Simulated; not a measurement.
**Wannier-function calculation of CdSiN2**

System: CdSiN2 (P3m1, 4 atoms in the cell).
Method: maximally localised Wannier functions of PBE bands, plane waves, PAW, no spin polarisation.

The structure was built on a prototype by a generator; it need not be a known phase. The geometry comes from this level: r2SCAN. It belongs to a series of runs on one base structure; here: anion s p.

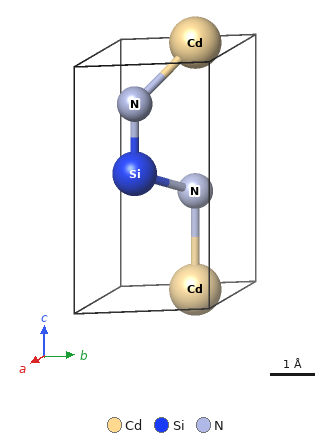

*The input geometry (ball-and-stick view of the cell of the calculation, seen slightly off an axis). An atom can appear more than once, as a periodic image.*

Near neighbours in the periodic cell (some may lie outside the picture): Cd has 4 N at 2.15 to 2.29 Å; Si has 4 N at 1.62 to 1.91 Å; N has 1 Cd at 2.29 Å and 3 Si at 1.91 Å; N has 3 Cd at 2.15 Å and 1 Si at 1.62 Å.

Results in brief

| quantity | value |
| --- | --- |
| outcome | converged |
| space group (tolerance 0.01 Å) | P3m1 (156) |
| electrons treated | 34 |
| free energy | −9658.4892 eV |
| total spread of the Wannier functions | 17.131 Å² |
| Fermi energy | 12.189 eV |
| band gap | none (metallic) |
| hardware | 4 threads of Arm Neoverse V2, 24 GiB of memory available, shared host |
| wall time | 7 s (CPU time 26 s) |
| peak memory | 0.68 GiB |

The input
```yaml
crystal:
  lattice:
    - [3.1173230778, 0.0, 0.0]
    - [-1.5586615389, 2.6996809772, 0.0]
    - [0.0, 0.0, 5.744588416]
  atoms:
    - { symbol: Cd, position: [0.3333333333, 0.6666666667, 0.0107310105] }
    - { symbol: Si, position: [0.6666666667, 0.3333333333, 0.5236034722] }
    - { symbol: "N", position: [0.3333333333, 0.6666666667, 0.4099277693] }
    - { symbol: "N", position: [0.6666666667, 0.3333333333, 0.805737748] }
kpoints:
  mp_grid: { grid: [9, 9, 4] }
  band_path:
    path:
      - [[0.0, 0.0, 0.0], [0.5, -2.069235731874e-19, -2.017834951648e-18], [0.3333333333333, 0.3333333333333, -9.947629644075e-19], [0.0, 0.0, 0.0], [1.886980177393e-35, -7.442946703521e-36, 0.5], [0.5, 1.948783268068e-20, 0.5], [0.3333333333333, 0.3333333333333, 0.5], [1.886980177393e-35, -7.442946703521e-36, 0.5]]
      - [[0.5, 1.948783268068e-20, 0.5], [0.5, -2.069235731874e-19, -2.017834951648e-18]]
      - [[0.3333333333333, 0.3333333333333, 0.5], [0.3333333333333, 0.3333333333333, -9.947629644075e-19]]
    npoints: 10
hamiltonian:
  xc: pbe
scf:
  occupations: { method: fermi_dirac, width: 0.02 }
  n_extra_bands: 6
output:
  forces: false
  stress: false
  eigenvalues: true
  wannier:
    kmesh: [12, 12, 4]
    projections: [{ species: "N", l: s, shell: 2 }, { species: "N", l: p, shell: 2 }]
    minimise: true
    write_hr: true
    conv_tol: 1.0e-08
    max_iter: 3000
```

File wannier.win
```
! dft wannier90 interface
! projections by site (counted from 0) and shell: 2 2S, 3 2S, 2 2P, 3 2P
! states of the run's bands (counted from 1): 5-6, combinations of 7-18
! their least projectability: 0.6007
num_bands = 8
num_wann  = 8
num_iter  = 2000
conv_tol = 1e-8
conv_window = 5
guiding_centres = true
shell_list = 2 1
write_hr = true

begin unit_cell_cart
Ang
        3.117323077812532                      0.0                      0.0
       -1.558661538906266       2.6996809771891472                      0.0
                      0.0                      0.0              5.744588416
end unit_cell_cart

begin atoms_frac
Cd        0.3333333333333333       0.6666666666666666             0.0107310105
Si        0.6666666666666666      0.33333333333333326             0.5236034722
N         0.3333333333333333       0.6666666666666666             0.4099277693
N         0.6666666666666666      0.33333333333333326              0.805737748
end atoms_frac

mp_grid = 12 12 4
```

Run as:
```bash
dft run input.yaml --threads 4 --pin off --max-ram 3686MiB --backend cpu --events-out ev --progress --plain --runs-dir out
```

Output
```
scf.n_extra_bands = 6 over 17 filled bands (N_el = 34.0): the run solves 23 bands
Engine: dft, aarch64-unknown-linux-gnu
Pseudopotentials: kind: paw
Pseudopotential: Cd, paw, valence charge 20, recommended cutoff 420 eV (normal), Cd.paw
Pseudopotential: Si, paw, valence charge 4, recommended cutoff 420 eV (normal), Si.paw
Pseudopotential: N, paw, valence charge 5, recommended cutoff 420 eV (normal), N.paw
Functional definition: PBE
  parameter kappa = 0.804
  parameter beta = 0.06672455060314922
  exchange = pbe_x(kappa = kappa, mu = beta*pi^2/3)
  correlation = pbe_c(beta = beta)
Crystal: 4 atoms, lattice volume = 48.345 Å³
Basis set: ecut = 420 eV, 931 PW (Γ)
Bands: 23, of which v1, the nominal top of the filled ones, is band 17 counted from 1 (16 counted from 0)
Symmetry: 6 space group operations
Space group: P3m1 (ITA 156), of the structure as read, at distance tolerance 3.6e-5 Å
k-points: 43 of 324 (time reversal used)
Non-local potential: Cd, projectors of the file, l = 0: 3, l = 1: 2, l = 2: 2, l = 3: 1
Non-local potential: Si, projectors of the file, l = 0: 2, l = 1: 2, l = 2: 2
Non-local potential: N, projectors of the file, l = 0: 2, l = 1: 2, l = 2: 1
PAW form: soft (Blöchl's): semilocal exchange-correlation on the pseudo side does not see the compensation charge
PAW one-centre angular grid: Cd, 590 points (default); XC on 64 Gauss nodes
PAW one-centre angular grid: Si, 110 points (default); XC on 64 Gauss nodes
PAW one-centre angular grid: N, 110 points (default); XC on 64 Gauss nodes
Initial density: superposition of atomic densities (neutral atoms: chi_scale 0, normalization atom), corrected by the library's trained network
Initial wavefunctions: pseudopotential atomic-orbital guess
Functional: x = pbe(κ = 0.804, μ = 0.2195149727645171), c = pbe(β = 0.06672455060314922)
SCF iter   1: F=—  HF=-9658.496661 eV  |F-HF|=—  |Δ(HF+E_count)|=         —  Δρ=6.74e-3  dr2=3.47e-2  ethr=1.77e-3  ⟨swp⟩=6.1  Hψ=5054  notcnv=0  defer=3
preconditioner: auto → Resta (q_TF=auto, 2.573 Å⁻¹)  ε∞=5.1  [insulator: Δε(μ)=0.675 eV  Ē_g=13.443 eV  σ=0.020 eV  W_gap=0.69  n_scr=22 (ndim 8)  ℏωp=27.2 eV  f_vac=0.001  D(μ)=0.25/eV (n_scr^D=0)  ε∞_Penn≈5.1]
SCF iter   2: F=—  HF=-9658.491580 eV  |F-HF|=—  |Δ(HF+E_count)|=   5.08e-3  Δρ=3.28e-3  dr2=1.04e-2  ethr=1.02e-4  ⟨swp⟩=2.0  Hψ=1502  notcnv=0  defer=56
SCF iter   3: F=—  HF=-9658.489306 eV  |F-HF|=—  |Δ(HF+E_count)|=   2.27e-3  Δρ=5.29e-4  dr2=3.05e-4  ethr=3.06e-5  ⟨swp⟩=2.2  Hψ=1325  notcnv=0  defer=56
SCF iter   4: F=—  HF=-9658.489231 eV  |F-HF|=—  |Δ(HF+E_count)|=   7.55e-5  Δρ=1.71e-4  dr2=3.65e-5  ethr=8.96e-7  ⟨swp⟩=2.6  Hψ=1384  notcnv=0  defer=56
SCF iter   5: F=—  HF=-9658.489237 eV  |F-HF|=—  |Δ(HF+E_count)|=   6.42e-6  Δρ=6.50e-5  dr2=1.79e-6  ethr=1.07e-7  ⟨swp⟩=2.6  Hψ=1403  notcnv=0  defer=56
SCF iter   6: F=—  HF=-9658.489237 eV  |F-HF|=—  |Δ(HF+E_count)|=   4.45e-8  Δρ=3.07e-5  dr2=3.44e-7  ethr=5.27e-9  ⟨swp⟩=2.0  Hψ=1624  notcnv=0  defer=56
SCF iter   7: F=-9658.489237 eV  HF=-9658.489237 eV  |F-HF|=1.07e-8  |Δ(HF+E_count)|=   3.42e-8  Δρ=5.14e-6  dr2=1.08e-8  ethr=2.94e-10  ⟨swp⟩=7.3  Hψ=3041  notcnv=0
SCF 1 converged in 7 iterations: F = -9658.489237 eV  dr2 = 1.08e-8
  greatest PAW one-centre occupation: 1.000 electrons in one spin orbital (limit 2), on the Cd atom at site 0 (counted from 0), in its partial waves of l = 0
NSCF: frozen V_eff on 93 k-points
NSCF: frozen V_eff on 71 k-points
the Wannier pass solved 71 of the 576 points of its mesh, and has the states at the others by symmetry: states obtained by the crystal's operations at points that were solved too leave a residual of 3.39e-13 eV (read by the count's bands and the next), within 5.56e-6 eV
NSCF: frozen V_eff on 71 k-points
the Wannier pass solved 71 of the 576 points of its mesh, and has the states at the others by symmetry: states obtained by the crystal's operations at points that were solved too leave a residual of 4.24e-13 eV (read by the count's bands and the next), within 5.56e-6 eV
SCF converged after 7 iterations
Free energy (F): -9658.489237 eV
Harris-Foulkes:  -9658.489237 eV  (|F-HF|=1.07e-8)
Internal energy: -9658.488873 eV  (E = F + TS)
E sigma→0 (E₀):  -9658.489055 eV
Entropy (-TS):   -0.000364 eV (-0.091 meV/atom)
Fermi energy:    12.188708 eV
--- Per-component energies (eV) ---
  E_band       = -366.584377
  E_kinetic    = 812.874685
  E_local      = -4201.692889  (includes V_loc(G=0)·N_el)
  E_nonlocal   = 149.002835
  E_hartree    = 1938.607469
  E_xc         = -353.896455
  E_vxc        = -423.770072  (∫ρ·V_xc dr)
  E_paw        = -4850.384785  (= ΣΔE_a)
  E_vpaw       = -580.216283  (= ΣTr[D̂ρ^β])
  E_aug_tail   = 0.000212  (compensation charges beyond the density's cutoff)
  E_ewald      = -3152.999946
  E_smearing   = -0.000364  (= −TS)
  E_closure    = -0.000000  (closes the sum)
  Σ components = -9658.489237   (vs F -9658.489237, Δ=0.00e0)
--- Band table (eV; the first three rows and the last of 43) ---
  k-point 0: bands = ["-89.8283", "-50.9199", "-50.9199", "-50.8650", "-5.9534", "-2.7341", "3.0888", "3.6056", "3.6056", "4.2891", "4.3087", "4.3087", "8.0595", "8.0595", "9.4137", "11.8438", "12.1731", "12.1731", "14.8114", "18.5562", "18.5562", "18.7207", "21.9945"]
  k-point 1: bands = ["-89.8283", "-50.9199", "-50.9199", "-50.8650", "-5.9079", "-2.8582", "2.8979", "3.6049", "3.6049", "4.3016", "4.3016", "5.0352", "8.0932", "8.0932", "8.3837", "12.1263", "12.1263", "12.6635", "14.6716", "18.5677", "18.5919", "18.5919", "21.2996"]
  k-point 2: bands = ["-89.8283", "-50.9199", "-50.9199", "-50.8650", "-5.8596", "-2.9817", "2.7894", "3.6043", "3.6043", "4.2947", "4.2947", "6.2602", "6.9902", "8.1277", "8.1277", "12.0796", "12.0796", "13.3591", "14.4968", "18.3298", "18.6271", "18.6271", "20.8547"]
  k-point 42: bands = ["-89.8260", "-50.9423", "-50.9412", "-50.8611", "-3.6622", "-2.4276", "2.7597", "3.2268", "3.9080", "4.0560", "4.1925", "4.5615", "4.9789", "7.3439", "9.1734", "9.2677", "9.8855", "16.4504", "16.5120", "17.0020", "18.2437", "18.5038", "21.4609"]
Wannier search: line search 1 of at most 3000: gauge-dependent spread (as the search counts it) 2.6278589 Å², largest recent change 7.1e-1 Å² and fall left 4.7e-3 Å² against conv_tol 1.0e-8 Å², 0 stops escaped
```

File wannier.spreads.toml
```
omega_i_ang2 = 15.9226154250955
omega_d_ang2 = 0.053217878382020925
omega_od_ang2 = 1.1552066553498614
omega_total_ang2 = 17.131039958827383
least_projectability = 0.6007402312843765
b_vectors_match_mmn = true
n_iter = 34
converged = true
rejected_fitted_steps = 0

[[wannier]]
r = [1.2408769799761257, 1.0833665616526855, 4.799708346240044]
spread = 1.8431221873744157

[[wannier]]
r = [1.5586616315791226, 0.5329477146962887, 4.7997083198609385]
spread = 1.843122215118811

[[wannier]]
r = [1.8764459920701528, 1.083366688084763, 4.799708334682859]
spread = 1.843122317419649

[[wannier]]
r = [1.5586615538627362, 0.8998936699482982, 4.289365639403627]
spread = 1.9998149069760096

[[wannier]]
r = [-0.000000039464442000411834, 1.7997873200479522, 1.8505272984757917]
spread = 2.0080365000402134

[[wannier]]
r = [-0.45643100870141906, 1.536266759486069, 2.519187182187092]
spread = 2.5312738972974067

[[wannier]]
r = [0.000000017850105774502047, 2.326828460009723, 2.5191871571004096]
spread = 2.531273954166185

[[wannier]]
r = [0.4564310306295268, 1.5362667344820344, 2.5191871313580423]
spread = 2.531273980436824

[[curvature_check]]
after_line_search = 18
omega_tilde_before_ang2 = 1.6357285469462461
krylov_steps = 33
lowest_ritz_value_ang2 = -1.3027147385593574
residual_ang2 = 4.789525398544318e-18
settled = true
first_negative_step = 3
curvature_along_ang2 = -1.239928571556292
angle_rad = 0.7982448420531116
omega_tilde_after_ang2 = 1.3247591399040812
outcome = "escaped"

[[curvature_check]]
after_line_search = 34
omega_tilde_before_ang2 = 1.2084245337318824
krylov_steps = 25
lowest_ritz_value_ang2 = 0.20939851987857858
residual_ang2 = 9.028590351761577e-10
settled = true
outcome = "no-negative-curvature"
```

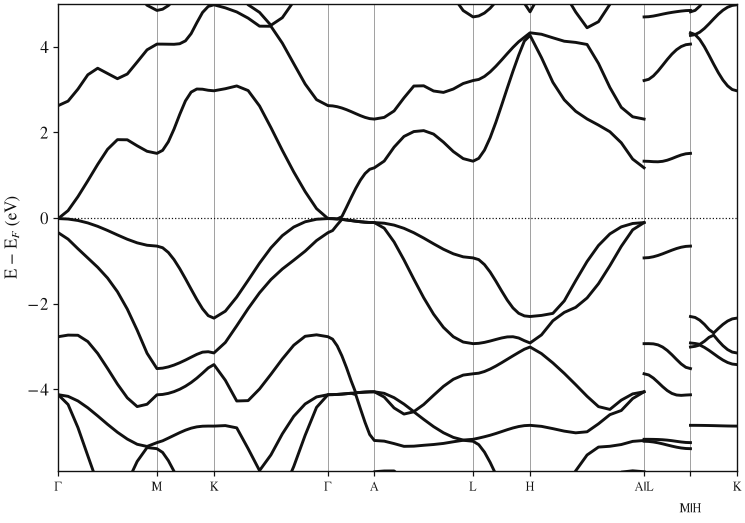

*Band structure along Γ–M–K–Γ–A–L–H–A|L–M|H–K, with energies from the Fermi level.*
